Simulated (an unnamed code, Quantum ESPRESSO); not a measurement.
# Band offsets of the InAs/MgSe(110) superlattice, 5 + 5 layers, a = 5.968 Å, part 3 of 7

Wanted: the band alignment of the InAs/MgSe(110) superlattice, 5 + 5 layers, a = 5.968 Å.

Quantum ESPRESSO 7.5; plane-wave DFT, LDA, GBRV ultrasoft pseudopotentials; cross-check by the unnamed code with PAW datasets.

So far. Step 3 (Ground state of bulk InAs): The run needed 8 iterations to bring the estimated error under 1e-07 Ry. Step 4 (Bands along a path of bulk InAs): By band count these two levels touch or overlap: there is no gap, and they are no band edges.

**7. Ground state of bulk MgSe**

System of this step: MgSe, zinc blende at a = 5.968 Å. It takes space group F-43m (No. 216, cubic). Conventional cell: a = 5.968 Å, b = 5.968 Å, c = 5.968 Å, α = 90.00°, β = 90.00°, γ = 90.00°. Nearest to Mg lie 4 Se at 2.58 Å. Nearest to Se lie 4 Mg at 2.58 Å. Farther neighbours and most contacts between anions are not listed.

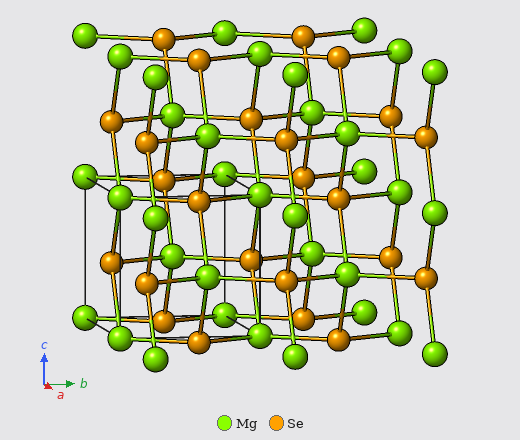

The cell of this step (magnesium green, selenium orange). 2×2×2 cells are drawn. Some periodic images of atoms are drawn too.

Input file b.in:

```
&control
  prefix = 'b'
  outdir = './out'
  pseudo_dir = './pseudo'
  calculation = 'scf'
  tprnfor = .true.
/
&system
  ibrav = 0
  nat = 4
  ntyp = 2
  ecutwfc = 40
  ecutrho = 200
  occupations = 'smearing'
  smearing = 'fd'
  degauss = 0.002
/
&electrons
  conv_thr = 1e-07
  mixing_beta = 0.5
  electron_maxstep = 120
/
ATOMIC_SPECIES
  Mg  24.3050  mg_lda_v1.4.uspp.F.UPF
  Se  78.9710  se_lda_v1.uspp.F.UPF
CELL_PARAMETERS angstrom
  5.96800000000000 0.00000000000000 0.00000000000000
  0.00000000000000 4.22001327012132 0.00000000000000
  0.00000000000000 0.00000000000000 4.22001327012132
ATOMIC_POSITIONS crystal
  Mg  0.000000000000 0.000000000000 0.000000000000
  Se  0.250000000000 0.500000000000 0.000000000000
  Mg  0.500000000000 0.500000000000 0.500000000000
  Se  0.750000000000 0.000000000000 0.500000000000
K_POINTS automatic
  6 8 8 0 0 0
```

On the command line:

```bash
> OMP_NUM_THREADS=1 mpirun -n 4 pw.x -nk 4 -in b.in > b.out
```

Output:

```text
[banner, memory and clock lines left out]
Program PWSCF v.7.5 starts

          URL

     Found identity + ( -0.5000 -0.5000 -0.5000) symmetry
     This is a supercell, fractional translations are disabled
     Message from routine setup:
     using ibrav=0 with symmetry is DISCOURAGED, use correct ibrav instead

     G-vector sticks info

     bravais-lattice index     =            0
     lattice parameter (alat)  =      11.2779  a.u.
     unit-cell volume          =     717.2211 (a.u.)^3
     number of atoms/cell      =            4
     number of atomic types    =            2
     number of electrons       =        32.00
     number of Kohn-Sham states=           20
     kinetic-energy cutoff     =      40.0000  Ry
     charge density cutoff     =     200.0000  Ry
     scf convergence threshold =      1.0E-07
     mixing beta               =       0.5000
     number of iterations used =            8  plain     mixing
     Exchange-correlation= SLA  PZ   NOGX NOGC
                           (   1   1   0   0   0   0   0)

     celldm(1)=  11.277886  celldm(2)=   0.000000  celldm(3)=   0.000000
     celldm(4)=   0.000000  celldm(5)=   0.000000  celldm(6)=   0.000000

     crystal axes: (cart. coord. in units of alat)
               a(1) = (   1.000000   0.000000   0.000000 )
               a(2) = (   0.000000   0.707107   0.000000 )
               a(3) = (   0.000000   0.000000   0.707107 )

     reciprocal axes: (cart. coord. in units 2 pi/alat)
               b(1) = (  1.000000  0.000000  0.000000 )
               b(2) = (  0.000000  1.414214  0.000000 )
               b(3) = (  0.000000  0.000000  1.414214 )

     PseudoPot. # 1 for Mg read from file:
     ./pseudo/mg_lda_v1.4.uspp.F.UPF
     Pseudo is Ultrasoft, Zval = 10.0
     Generated by new atomic code, or converted to UPF format
     Using radial grid of  821 points,  7 beta functions with:
                l(1) =   0
                l(2) =   0
                l(3) =   0
                l(4) =   1
                l(5) =   1
                l(6) =   2
                l(7) =   2
     Q(r) pseudized with  8 coefficients,  rinner =    1.200   1.200   1.200
                                                       1.200   1.200

     PseudoPot. # 2 for Se read from file:
     ./pseudo/se_lda_v1.uspp.F.UPF
     Pseudo is Ultrasoft + core correction, Zval =  6.0
     Generated by new atomic code, or converted to UPF format
     Using radial grid of  877 points,  6 beta functions with:
                l(1) =   0
                l(2) =   0
                l(3) =   1
                l(4) =   1
                l(5) =   2
                l(6) =   2
     Q(r) pseudized with  8 coefficients,  rinner =    1.300   1.300   1.300
                                                       1.300   1.300

     atomic species   valence    mass     pseudopotential
     Mg               10.00    24.30500     Mg( 1.00)
     Se                6.00    78.97100     Se( 1.00)

      8 Sym. Ops. (no inversion) found

   Cartesian axes

     site n.     atom                  positions (alat units)
         1        Mg     tau(   1) = (   0.0000000   0.0000000   0.0000000  )
         2        Se     tau(   2) = (   0.2500000   0.3535534   0.0000000  )
         3        Mg     tau(   3) = (   0.5000000   0.3535534   0.3535534  )
         4        Se     tau(   4) = (   0.7500000   0.0000000   0.3535534  )

     number of k points=    60  Fermi-Dirac smearing, width (Ry)=  0.0020
                       cart. coord. in units 2pi/alat
        k(    1) = (   0.0000000   0.0000000   0.0000000), wk =   0.0052083
        k(    2) = (   0.0000000   0.0000000   0.1767767), wk =   0.0208333
        k(    3) = (   0.0000000   0.0000000   0.3535534), wk =   0.0208333
        k(    4) = (   0.0000000   0.0000000   0.5303301), wk =   0.0208333
        k(    5) = (   0.0000000   0.0000000  -0.7071068), wk =   0.0104167
        k(    6) = (   0.0000000   0.1767767   0.1767767), wk =   0.0208333
        k(    7) = (   0.0000000   0.1767767   0.3535534), wk =   0.0416667
        k(    8) = (   0.0000000   0.1767767   0.5303301), wk =   0.0416667
        k(    9) = (   0.0000000   0.1767767  -0.7071068), wk =   0.0208333
        k(   10) = (   0.0000000   0.3535534   0.3535534), wk =   0.0208333
        k(   11) = (   0.0000000   0.3535534   0.5303301), wk =   0.0416667
        k(   12) = (   0.0000000   0.3535534  -0.7071068), wk =   0.0208333
        k(   13) = (   0.0000000   0.5303301   0.5303301), wk =   0.0208333
        k(   14) = (   0.0000000   0.5303301  -0.7071068), wk =   0.0208333
        k(   15) = (   0.0000000  -0.7071068  -0.7071068), wk =   0.0052083
        k(   16) = (   0.1666667   0.0000000   0.0000000), wk =   0.0104167
        k(   17) = (   0.1666667   0.0000000   0.1767767), wk =   0.0416667
        k(   18) = (   0.1666667   0.0000000   0.3535534), wk =   0.0416667
        k(   19) = (   0.1666667   0.0000000   0.5303301), wk =   0.0416667
        k(   20) = (   0.1666667   0.0000000  -0.7071068), wk =   0.0208333
        k(   21) = (   0.1666667   0.1767767   0.1767767), wk =   0.0416667
        k(   22) = (   0.1666667   0.1767767   0.3535534), wk =   0.0833333
        k(   23) = (   0.1666667   0.1767767   0.5303301), wk =   0.0833333
        k(   24) = (   0.1666667   0.1767767  -0.7071068), wk =   0.0416667
        k(   25) = (   0.1666667   0.3535534   0.3535534), wk =   0.0416667
        k(   26) = (   0.1666667   0.3535534   0.5303301), wk =   0.0833333
        k(   27) = (   0.1666667   0.3535534  -0.7071068), wk =   0.0416667
        k(   28) = (   0.1666667   0.5303301   0.5303301), wk =   0.0416667
        k(   29) = (   0.1666667   0.5303301  -0.7071068), wk =   0.0416667
        k(   30) = (   0.1666667  -0.7071068  -0.7071068), wk =   0.0104167
        k(   31) = (   0.3333333   0.0000000   0.0000000), wk =   0.0104167
        k(   32) = (   0.3333333   0.0000000   0.1767767), wk =   0.0416667
        k(   33) = (   0.3333333   0.0000000   0.3535534), wk =   0.0416667
        k(   34) = (   0.3333333   0.0000000   0.5303301), wk =   0.0416667
        k(   35) = (   0.3333333   0.0000000  -0.7071068), wk =   0.0208333
        k(   36) = (   0.3333333   0.1767767   0.1767767), wk =   0.0416667
        k(   37) = (   0.3333333   0.1767767   0.3535534), wk =   0.0833333
        k(   38) = (   0.3333333   0.1767767   0.5303301), wk =   0.0833333
        k(   39) = (   0.3333333   0.1767767  -0.7071068), wk =   0.0416667
        k(   40) = (   0.3333333   0.3535534   0.3535534), wk =   0.0416667
[...]
k = 0.3333 0.0000 0.5303 (  3048 PWs)   bands (ev):

   -71.0479 -71.0478 -38.4828 -38.4826 -38.4819 -38.4818 -38.4817 -38.4817
    -8.5732  -8.4252  -0.4232  -0.1842   1.6927   2.1107   2.2926   2.3413
     6.6819   7.2933   8.6707   9.6035

          k = 0.3333 0.0000-0.7071 (  3040 PWs)   bands (ev):

   -71.0479 -71.0478 -38.4828 -38.4828 -38.4818 -38.4818 -38.4818 -38.4817
    -8.4688  -8.4688  -0.4737  -0.4737   2.0178   2.0178   2.2618   2.2618
     6.9184   6.9184   9.0901   9.0903

          k = 0.3333 0.1768 0.1768 (  3057 PWs)   bands (ev):

   -71.0479 -71.0478 -38.4826 -38.4821 -38.4820 -38.4818 -38.4817 -38.4816
    -8.7682  -8.4546   0.0757   0.8963   1.4324   1.8279   2.0463   2.5076
     6.8886   7.2362   8.3486   8.9937

          k = 0.3333 0.1768 0.3536 (  3056 PWs)   bands (ev):

   -71.0479 -71.0478 -38.4826 -38.4823 -38.4820 -38.4818 -38.4817 -38.4816
    -8.6673  -8.4200  -0.0811   0.3898   1.2588   1.9303   1.9562   2.4480
     7.1121   7.7553   8.5513   9.2244

          k = 0.3333 0.1768 0.5303 (  3060 PWs)   bands (ev):

   -71.0479 -71.0478 -38.4827 -38.4826 -38.4820 -38.4818 -38.4817 -38.4817
    -8.5422  -8.4041  -0.3397  -0.1323   1.4336   2.0001   2.0495   2.2245
     7.1041   7.6487   8.4096   9.0029

          k = 0.3333 0.1768-0.7071 (  3062 PWs)   bands (ev):

   -71.0479 -71.0478 -38.4828 -38.4827 -38.4819 -38.4818 -38.4818 -38.4817
    -8.4431  -8.4431  -0.3989  -0.3989   1.7871   1.7871   2.1128   2.1128
     7.2392   7.2392   8.7156   8.7156

          k = 0.3333 0.3536 0.3536 (  3066 PWs)   bands (ev):

   -71.0479 -71.0478 -38.4826 -38.4824 -38.4822 -38.4819 -38.4818 -38.4817
    -8.5749  -8.3801   0.0153   0.2709   0.8355   1.5326   1.9597   2.2752
     7.7954   7.8193   8.6203   8.8549

          k = 0.3333 0.3536 0.5303 (  3070 PWs)   bands (ev):

   -71.0479 -71.0478 -38.4827 -38.4826 -38.4822 -38.4820 -38.4818 -38.4818
    -8.4629  -8.3543  -0.1163  -0.0266   0.8735   1.4224   1.9619   1.9969
     7.3558   7.6299   8.6157   9.0748

          k = 0.3333 0.3536-0.7071 (  3066 PWs)   bands (ev):

   -71.0479 -71.0478 -38.4827 -38.4827 -38.4821 -38.4820 -38.4819 -38.4818
    -8.3792  -8.3792  -0.2067  -0.2067   1.2183   1.2183   1.9049   1.9049
     7.2976   7.2976   8.8351   8.8352

          k = 0.3333 0.5303 0.5303 (  3073 PWs)   bands (ev):

   -71.0479 -71.0478 -38.4827 -38.4826 -38.4823 -38.4821 -38.4819 -38.4819
    -8.3717  -8.3112  -0.0144   0.0416   0.6026   1.1239   1.6657   1.7933
     7.0301   7.4166   8.6828   9.1525

          k = 0.3333 0.5303-0.7071 (  3068 PWs)   bands (ev):

   -71.0479 -71.0478 -38.4827 -38.4827 -38.4822 -38.4821 -38.4820 -38.4819
    -8.3128  -8.3128  -0.0459  -0.0459   0.9029   0.9029   1.5807   1.5807
     7.0958   7.0958   8.7844   8.7844

          k = 0.3333-0.7071-0.7071 (  3072 PWs)   bands (ev):

   -71.0479 -71.0478 -38.4827 -38.4827 -38.4822 -38.4822 -38.4821 -38.4819
    -8.2845  -8.2845  -0.0397  -0.0396   0.9977   0.9977   1.2972   1.2972
     7.0499   7.0499   8.5793   8.5793

          k =-0.5000 0.0000 0.0000 (  3046 PWs)   bands (ev):

   -71.0479 -71.0478 -38.4822 -38.4821 -38.4818 -38.4818 -38.4817 -38.4817
    -8.6719  -8.6719   0.7074   0.7074   2.0147   2.0147   2.0147   2.0147
     7.0241   7.0241   8.0991   8.0991

          k =-0.5000 0.0000 0.1768 (  3064 PWs)   bands (ev):

   -71.0479 -71.0478 -38.4823 -38.4822 -38.4818 -38.4818 -38.4817 -38.4817
    -8.6433  -8.6433   0.5086   0.5086   1.9916   1.9916   2.0492   2.0492
     7.1975   7.1975   8.3957   8.3958

          k =-0.5000 0.0000 0.3536 (  3066 PWs)   bands (ev):

   -71.0479 -71.0478 -38.4825 -38.4825 -38.4818 -38.4818 -38.4817 -38.4817
    -8.5722  -8.5722   0.0285   0.0285   2.0529   2.0529   2.1357   2.1358
     7.1571   7.1571   8.9526   8.9527

          k =-0.5000 0.0000 0.5303 (  3044 PWs)   bands (ev):

   -71.0479 -71.0478 -38.4828 -38.4827 -38.4818 -38.4818 -38.4817 -38.4817
    -8.4978  -8.4978  -0.4162  -0.4162   2.1935   2.1935   2.2276   2.2276
     6.8017   6.8017   9.2145   9.2146

          k =-0.5000 0.0000-0.7071 (  3076 PWs)   bands (ev):

   -71.0479 -71.0478 -38.4829 -38.4828 -38.4818 -38.4817 -38.4817 -38.4817
    -8.4659  -8.4659  -0.5893  -0.5893   2.2674   2.2674   2.2674   2.2674
     6.6139   6.6139   9.4356   9.4356

          k =-0.5000 0.1768 0.1768 (  3078 PWs)   bands (ev):

   -71.0479 -71.0478 -38.4824 -38.4823 -38.4819 -38.4818 -38.4817 -38.4817
    -8.6151  -8.6151   0.4118   0.4118   1.7180   1.7180   2.2124   2.2124
     7.5104   7.5104   8.5153   8.5153

          k =-0.5000 0.1768 0.3536 (  3066 PWs)   bands (ev):

   -71.0479 -71.0478 -38.4825 -38.4825 -38.4820 -38.4818 -38.4817 -38.4817
    -8.5450  -8.5450   0.0628   0.0628   1.6127   1.6127   2.2830   2.2830
     7.5847   7.5848   8.7861   8.7861

          k =-0.5000 0.1768 0.5303 (  3056 PWs)   bands (ev):

   -71.0479 -71.0478 -38.4827 -38.4827 -38.4819 -38.4818 -38.4817 -38.4817
    -8.4717  -8.4717  -0.3385  -0.3385   1.7619   1.7619   2.2562   2.2562
     7.2384   7.2384   8.8738   8.8738

          k =-0.5000 0.1768-0.7071 (  3048 PWs)   bands (ev):

   -71.0479 -71.0478 -38.4828 -38.4828 -38.4819 -38.4818 -38.4818 -38.4817
    -8.4403  -8.4403  -0.5031  -0.5031   1.9044   1.9044   2.1838   2.1838
     7.0770   7.0771   8.8392   8.8393

          k =-0.5000 0.3536 0.3536 (  3076 PWs)   bands (ev):

   -71.0479 -71.0478 -38.4825 -38.4825 -38.4821 -38.4820 -38.4817 -38.4817
    -8.4775  -8.4775   0.0653   0.0653   1.1462   1.1462   2.2452   2.2452
     7.9489   7.9489   8.7861   8.7862

          k =-0.5000 0.3536 0.5303 (  3062 PWs)   bands (ev):

   -71.0479 -71.0478 -38.4827 -38.4826 -38.4821 -38.4820 -38.4818 -38.4818
    -8.4071  -8.4071  -0.1340  -0.1340   1.1152   1.1152   2.0681   2.0681
     7.8243   7.8243   8.5793   8.5794

          k =-0.5000 0.3536-0.7071 (  3060 PWs)   bands (ev):

   -71.0479 -71.0478 -38.4827 -38.4827 -38.4821 -38.4820 -38.4819 -38.4818
    -8.3770  -8.3770  -0.2629  -0.2629   1.2328   1.2328   1.9260   1.9260
     7.8654   7.8654   8.2790   8.2790

          k =-0.5000 0.5303 0.5303 (  3080 PWs)   bands (ev):

   -71.0479 -71.0478 -38.4826 -38.4826 -38.4823 -38.4822 -38.4819 -38.4818
    -8.3399  -8.3399   0.0439   0.0439   0.7395   0.7395   1.7453   1.7453
     7.7750   7.7750   8.9303   8.9304

          k =-0.5000 0.5303-0.7071 (  3076 PWs)   bands (ev):

   -71.0479 -71.0478 -38.4827 -38.4826 -38.4823 -38.4822 -38.4820 -38.4819
    -8.3112  -8.3112   0.0346   0.0346   0.7697   0.7697   1.5258   1.5258
     7.7565   7.7565   8.9390   8.9390

          k =-0.5000-0.7071-0.7071 (  3080 PWs)   bands (ev):

   -71.0479 -71.0478 -38.4826 -38.4826 -38.4822 -38.4822 -38.4821 -38.4819
    -8.2831  -8.2831   0.1337   0.1338   0.7514   0.7514   1.2300   1.2300
     7.6881   7.6882   9.5569   9.5569

     the Fermi energy is     3.5326 ev

!    total energy              =    -336.86068525 Ry
     estimated scf accuracy    <          2.5E-09 Ry
     smearing contrib. (-TS)   =      -0.00000000 Ry
     internal energy E=F+TS    =    -336.86068525 Ry

     The total energy is F=E-TS. E is the sum of the following terms:
     one-electron contribution =    -235.23943006 Ry
     hartree contribution      =     117.57794534 Ry
     xc contribution           =     -91.55584791 Ry
     ewald contribution        =    -127.64335262 Ry

     convergence has been achieved in   7 iterations

     Forces acting on atoms (cartesian axes, Ry/au):

     atom    1 type  1   force =     0.00000000    0.00000000    0.00000000
     atom    2 type  2   force =     0.00000397    0.00000000    0.00000000
     atom    3 type  1   force =     0.00000000    0.00000000    0.00000000
     atom    4 type  2   force =    -0.00000397    0.00000000    0.00000000

     Total force =     0.000006     Total SCF correction =     0.000055
     SCF correction compared to forces is large: reduce conv_thr to get better values

     XML data file, charge density, pseudopotentials, collected wavefunctions

```

Read from the output:

```
free energy  : -4583.2231 eV
Fermi energy : 3.533 eV
```

(Continued in part 4 of 7.)

[Logs are printed without paths, hosts, clocks, repeated set-up lines and the standing remarks that a program may print on its own settings, such as how far it seeks lower states.]

[Hosts, paths, dates, database ids (printed as entryN), source tags and the programs' standing remarks are cut or masked in the printed files.]

[Maps of the electrostatic potential energy from the unnamed code leave out the sawtooth potential of an applied field or a dipole correction, so their vacuum need not be flat; planar profiles and work functions include it.]
